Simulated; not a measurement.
**AlAs: 5 runs along one coordinate**

System: AlAs (slab, 4 atoms in the cell).
Method: DFT PBE+D3(BJ), scalar-relativistic, plane waves, PAW, PAW set soft_1, no spin polarisation.

The 5 runs differ only in the geometry, by a shift of atoms along one path in a fixed cell. The shift s is measured from run 3: As4 moves along the Cartesian direction (1.00, 0.00, 0.00), and Al3 with it in fixed proportion.

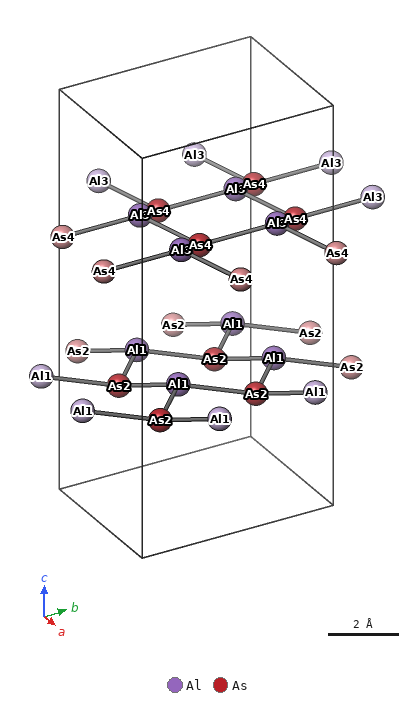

Figure 1. The structure of run 3 (ball-and-stick view of the 2 × 2 repeat of the cell, with the vacuum cut short, seen slightly off an axis; neighbours outside the cell are drawn fainter; atoms are numbered from 1 in the order of the input).

**Input of run 3**
```yaml
crystal:
  lattice:
    - [4.0381638196, 0.0, 0.0]
    - [-2.0190819098, 3.4971524524, 0.0]
    - [0.0, 0.0, 18.4172774201]
  atoms:
    - { symbol: Al, position: [0.3333333333, 0.6666666667, 0.269238422] }
    - { symbol: As, position: [0.6666666667, 0.3333333333, 0.2443357885] }
    - { symbol: Al, position: [0.6666666667, 0.5555555556, 0.5096995178] }
    - { symbol: As, position: [0.3333333333, 0.8888888889, 0.4847968843] }
basis:
  ecutwfc: 420
kpoints:
  mp_grid: { grid: [9, 9, 1] }
hamiltonian:
  xc: pbe
  pseudopotentials: { kind: paw, paw: { folder: soft_1 } }
  dispersion: d3bj
scf:
  occupations: { method: gaussian, width: 0.05 }
output:
  forces: true
  eigenvalues: true
efield:
  axis: 3
  dipole_correction: true
  ramp_width: 0.04
```

Command:
```bash
dft run input.yaml --threads 1 --pin off --max-ram 3072MiB --backend cpu --events-out ev --progress --plain --runs-dir out
```

Run 2 differs from it as follows:
```diff
-    - { symbol: Al, position: [0.6666666667, 0.5555555556, 0.5096995178] }
-    - { symbol: As, position: [0.3333333333, 0.8888888889, 0.4847968843] }
+    - { symbol: Al, position: [1.5555555556, 0.5555555556, 0.5096995178] }
+    - { symbol: As, position: [1.2222222222, 0.8888888889, 0.4847968843] }
```

**Results, with one run withheld**

```tsv
run	shift s of As4 (Å)	free energy per atom, from the lowest run given (meV)	gap on the mesh (eV)	force along the path (eV/Å)
1	−1.3461	4.72	1.00	0.005
2	−0.4487	?	?	?
3	0.0000	0.60	0.92	0.010
4	0.4487	0.00	0.91	0.000
5	1.7947	3.69	0.98	−0.013
```

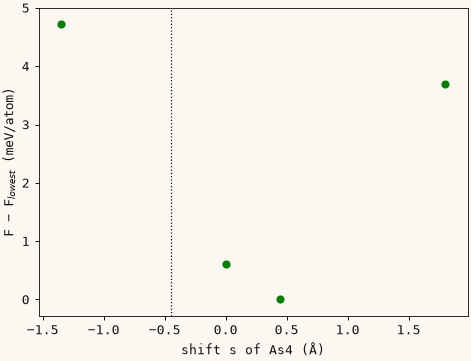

Figure 2. Free energy per atom of the runs given; the dotted line marks run 2.

Estimate the energy of run 2 from the others.

A quadratic polynomial in the coordinate, fitted to the 4 runs given, misses them by at most 0.22 meV per atom. With x = s − 0.2243, it reads F = 0.21866 − 0.34813 x + 1.6164 x² (meV per atom). At run 2 it gives 1.19 meV per atom, and the run itself gives 2.07. The slope of the fit gives a force −dF/ds of 0.010 eV/Å along the path (summed over the atoms that move), and the printed forces give 0.015 eV/Å. The fit has its minimum at s = 0.3320 Å. So low a polynomial doesn't follow these energies more closely. The gap on the mesh lies between 0.91 eV (run 4) and 1.00 eV (run 1); run 2 has 0.95 eV. These are gaps of this functional on this mesh, which can miss the band edges; they aren't the measured gap.

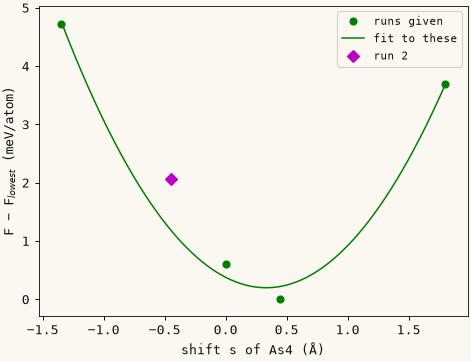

Figure 3. The fit and the withheld run.

**Output, shortened to warnings, some set-up lines, iterations and results (run 2)**
```
Basis set: ecut = 420 eV, 5125 PW (Γ), exchange–correlation on 54×54×250 points (8 copies of the dense FFT grid, shifted against one another)
Symmetry: 1 space group operations
k-points: 41 of 81 (time reversal used)
Initial density: superposition of atomic densities (neutral atoms: chi_scale 0, normalization atom)
[...]
SCF iter   1: F=—  HF=-10788.853182 eV  |F-HF|=—  |Δ(HF+E_count)|=         —  Δρ=2.54e-2  dr2=3.28e0  ethr=3.10e-3  p=0.000 e·Å  D=7.64e-7 V/Å  ΔV_dip=-0.00 eV  …
SCF iter   2: F=—  HF=-10788.073557 eV  |F-HF|=—  |Δ(HF+E_count)|=   7.80e-1  Δρ=1.17e-2  dr2=4.77e-1  ethr=3.10e-3  p=0.190 e·Å  D=1.32e-1 V/Å  ΔV_dip=-2.44 eV  …
SCF iter   3: F=—  HF=-10787.970466 eV  |F-HF|=—  |Δ(HF+E_count)|=   1.03e-1  Δρ=5.59e-3  dr2=1.21e-1  ethr=1.32e-3  p=0.100 e·Å  D=6.98e-2 V/Å  ΔV_dip=-1.28 eV  …
SCF iter   4: F=—  HF=-10787.952740 eV  |F-HF|=—  |Δ(HF+E_count)|=   1.77e-2  Δρ=9.94e-4  dr2=4.56e-3  ethr=3.35e-4  p=0.141 e·Å  D=9.81e-2 V/Å  ΔV_dip=-1.81 eV  …
SCF iter   5: F=—  HF=-10787.953983 eV  |F-HF|=—  |Δ(HF+E_count)|=   1.24e-3  Δρ=3.78e-4  dr2=7.48e-4  ethr=1.27e-5  p=0.130 e·Å  D=9.02e-2 V/Å  ΔV_dip=-1.66 eV  …
SCF iter   6: F=—  HF=-10787.954038 eV  |F-HF|=—  |Δ(HF+E_count)|=   5.48e-5  Δρ=1.58e-4  dr2=9.77e-5  ethr=2.08e-6  p=0.132 e·Å  D=9.16e-2 V/Å  ΔV_dip=-1.69 eV  …
SCF iter   7: F=—  HF=-10787.954074 eV  |F-HF|=—  |Δ(HF+E_count)|=   3.65e-5  Δρ=4.99e-5  dr2=3.43e-5  ethr=2.71e-7  p=0.133 e·Å  D=9.23e-2 V/Å  ΔV_dip=-1.70 eV  …
SCF iter   8: F=—  HF=-10787.954071 eV  |F-HF|=—  |Δ(HF+E_count)|=   2.96e-6  Δρ=1.66e-5  dr2=1.04e-6  ethr=9.53e-8  p=0.132 e·Å  D=9.21e-2 V/Å  ΔV_dip=-1.70 eV  …
SCF iter   9: F=-10787.954072 eV  HF=-10787.954072 eV  |F-HF|=4.90e-8  |Δ(HF+E_count)|=   9.17e-7  Δρ=3.62e-6  dr2=7.12e-8  ethr=2.78e-10  p=0.132 e·Å  D=9.21e-2 V/Å  …
SCF 1 converged in 9 iterations: F = -10787.954072 eV  dr2 = 7.12e-8
SCF converged after 9 iterations
Free energy (F): -10787.954072 eV
Harris-Foulkes:  -10787.954072 eV  (|F-HF|=4.90e-8)
Internal energy: -10787.954072 eV  (E = F + TS)
E sigma→0 (E₀):  -10787.954072 eV
Fermi energy:    -0.398592 eV
Dipole field:    D = 0.092216 V/Å  (p = 0.132546 e·Å, saw-weighted, corrected)
Work function:   Φ+ = 3.4590 eV   Φ− = 5.1573 eV
Levels:          The Fermi level and band energies are counted from a zero that moves with the ramp; work functions are not
--- Per-component energies (eV) ---
  E_band       = -797.604281
  E_kinetic    = 236.906121
  E_local      = -13754.783648  (includes V_loc(G=0)·N_el)
  E_nonlocal   = -766.033911
  E_hartree    = 6959.737044
  E_xc         = -213.515569
  E_vxc        = -202.066559  (∫ρ·V_xc dr)
  E_paw        = -4965.753074  (= ΣΔE_a)
  E_vpaw       = -231.613124  (= ΣTr[D̂ρ^β])
  E_aug_tail   = -0.000016  (compensation charges beyond the density's cutoff)
  E_efield     = 0.006111  (sawtooth field / dipole correction)
  E_vefield    = 0.519748  (∫n·V_field dr)
  E_ewald      = 1716.170609
  E_disp       = -0.687739  (pairwise vdW)
  E_smearing   = -0.000000  (= −TS)
  E_closure    = 0.000000  (closes the sum)
  Σ components = -10787.954072   (vs F -10787.954072, Δ=0.00e0)
--- Forces (eV/Å), atoms counted from 1 ---
  atom   1  Al    -0.02581289     0.01233363     0.12340436
  atom   2  As     0.01082735     0.01270599     0.02978175
  atom   3  Al     0.01686263    -0.00222061    -0.05431732
  atom   4  As    -0.00187298    -0.02282090    -0.09890872
  max |Σ_I F_I| component: 3.99e-5 eV/Å
```

Run times: 5 timed runs behind this (PBE+D3(BJ) single point; inputs of 4 atoms) took 5 to 7.9 s of wall time each (median 7.7 s), on one thread of AMD EPYC 9R45 (Zen 5). The hosts were shared, so the times are rough. The program was a development build.
